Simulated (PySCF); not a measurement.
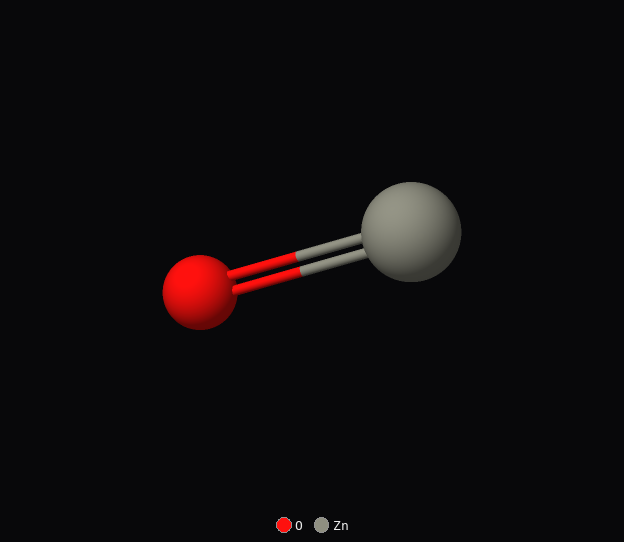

The computed structure is the end point of a PBE0-D3(BJ)/def2-SVP optimisation. No frequency run is at hand to confirm it as a minimum.

Description:

Formula ZnO. As SMILES it reads `[O]=[Zn]`. This geometry has C∞v symmetry.

The PBE0-D3(BJ)/def2-SVP geometry optimisation behind this (2 atoms in its input) needed 2.2 s on one thread (processor not recorded).
